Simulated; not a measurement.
A series of calculations on CH₂BrClF

## 1. Relaxation

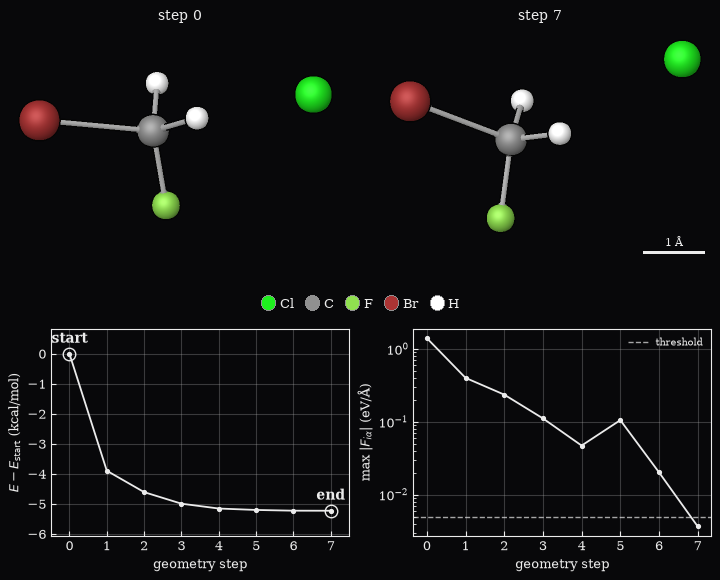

First and last geometry of a relaxation of CH2BrClF (charge −1) (started from a transition state, displaced along its imaginary mode), with the history of the run. A ball-and-stick model, seen at a tilt.

The calculation used RKS PBE0-D4/def2-TZVPD. (force threshold 0.005 eV/Å; at most 200 steps)

### Read the history and describe the run.

It converged. The Cl atom moves most after the best rigid fit: 0.62 Å. By element the largest moves are Cl 0.62 Å, F 0.48 Å, Br 0.36 Å, H 0.31 Å, C 0.15 Å. Near-neighbour distances that change, for instance: Br–C 2.037 → 1.973 Å, C–H 1.138 → 1.085 Å, C–F 1.339 → 1.356 Å. Bond angles that change, for instance: F–C–Br 111.5° → 108.4°. Over 7 geometry steps the energy falls by 5.22 kcal/mol. The largest force component goes from 1.4 to 0.0037 eV/Å. Cost: 31 s on 4 threads of Oxide Virtual Turin-like, on a shared host.

Limits of the set-up: the start holds two separate molecules, 2.6 Å apart at their closest, whose relative position is a soft coordinate.

## 2. Relaxation

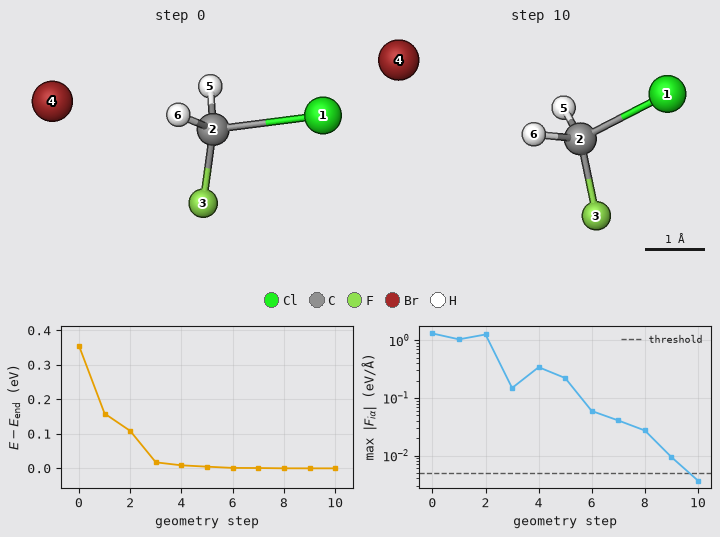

First and last geometry of a relaxation of CH$_{2}$BrClF (charge −1) (started from a transition state, displaced along its imaginary mode), with the history of the run. Style: ball-and-stick. Shown at a tilt.

Level of theory: RKS PBE0-D4/def2-TZVPD. Settings: force threshold 0.005 eV/Å; at most 200 steps.

What do the curves and the structures tell?

Answer. It converged. Over 10 geometry steps the energy falls by 0.356 eV. Largest force component: 1.3 eV/Å at the start, 0.0037 eV/Å at the end. The atom that moves furthest after the best rigid fit is Br4 (0.75 Å). By element the largest moves are Br 0.75 Å, F 0.61 Å, Cl 0.45 Å, H 0.39 Å, C 0.20 Å. Some distances before and after: C2–Br4 2.862 → 3.411 Å, Cl1–C2 1.984 → 1.792 Å, C2–F3 1.326 → 1.363 Å, C2–H5 1.121 → 1.087 Å. Among the angles between lasting bonds that change: H5–C2–H6 116.8° → 110.1°, Cl1–C2–H5 101.9° → 108.5°, F3–C2–H5 112.8° → 110.6°. The run took 40 s on 4 threads of Oxide Virtual Turin-like, with other jobs on the host.

Limits of the set-up: the start holds two separate molecules, 2.7 Å apart at their closest, whose relative position is a soft coordinate.

## 3. Reaction

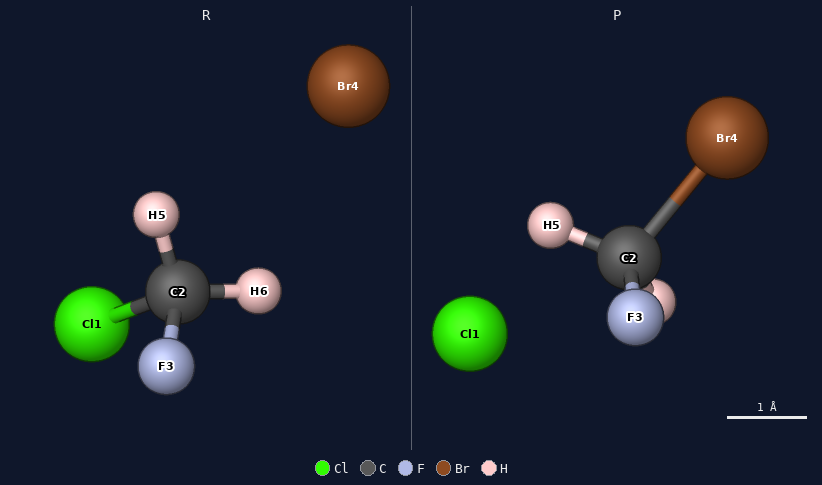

Reactant (R) and product (P) of one elementary step of CH2BrClF (charge −1). The picture is a ball-and-stick view, seen from a free direction.

Stationary points at PBE0-D4/def2-TZVPD, single-point energies with PBE0-D4, r2SCAN0-D4, wB97X-V, PBE-QIDH, B3LYP-D4, BHLYP-D4 (def2-TZVPPD where no basis is named). The energies are electronic, without zero-point or thermal terms, and both ends are the relaxed geometries reached downhill from the saddle, with any fragments still in contact.

R:
```xyz
6

Cl   -0.8027   -1.7951    0.6867
C    -0.2390   -0.3466   -0.2047
F    -0.6252   -0.4603   -1.5066
Br    1.5086    2.3654    0.9040
H     0.8438   -0.2965   -0.1303
H    -0.6854    0.5332    0.2508
```

P:
```xyz
6

Cl   -1.0067   -2.3542    1.0854
C     0.1103    0.3109   -0.2340
F    -0.1241    0.4870   -1.5580
Br    1.1217    1.8684    0.4333
H     0.7158   -0.5718   -0.0544
H    -0.8171    0.2598    0.3276
```

Question: Predict the saddle point between them and the barrier.

Answer: Counted by bonded pieces, R holds Br + CH₂ClF and P holds CH₂BrF + Cl. From R over the saddle to P, a bond forms: C2–Br4 (3.41 → 2.45 → 1.97 Å). A bond breaks: Cl1–C2 (1.79 → 2.40 → 3.18 Å). The saddle has one imaginary mode, 366i cm⁻¹. The end R keeps a soft imaginary mode of 49i cm⁻¹, so it isn't quite a minimum. The end P keeps a soft imaginary mode of 62i cm⁻¹, so it isn't quite a minimum. With PBE0-D4 the barrier is 16.1 kcal/mol from R and 8.0 kcal/mol from P, and P lies 8.1 kcal/mol above R.

```
     level  barrier from R (kcal/mol)  barrier from P (kcal/mol)  P less R (kcal/mol)
   PBE0-D4                       16.1                        8.0                  8.1
r2SCAN0-D4                       16.3                        7.8                  8.5
   wB97X-V                       20.5                       12.0                  8.4
  PBE-QIDH                       19.6                       11.1                  8.5
  B3LYP-D4                       13.7                        6.5                  7.2
  BHLYP-D4                       18.5                        9.9                  8.6
```

Saddle geometry:

```xyz
6

Cl   -1.0394   -2.1062    0.4145
C    -0.0097    0.0130   -0.0670
F    -0.2995    0.0641   -1.3411
Br    1.1967    2.1319    0.1608
H     0.8921   -0.4942    0.2130
H    -0.7403    0.3915    0.6198
```

The saddle point in the same view, with dashed sticks for the bonds that form or break:

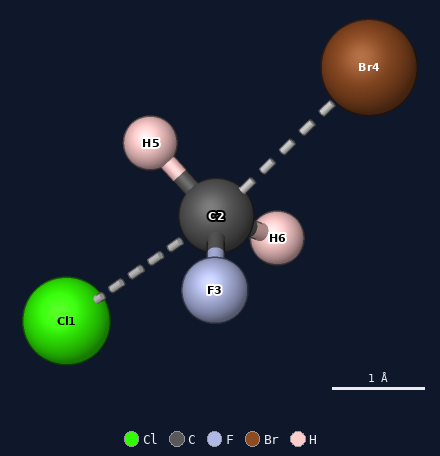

Limits of the set-up: the start holds two separate molecules, 2.9 Å apart at their closest, whose relative position is a soft coordinate.
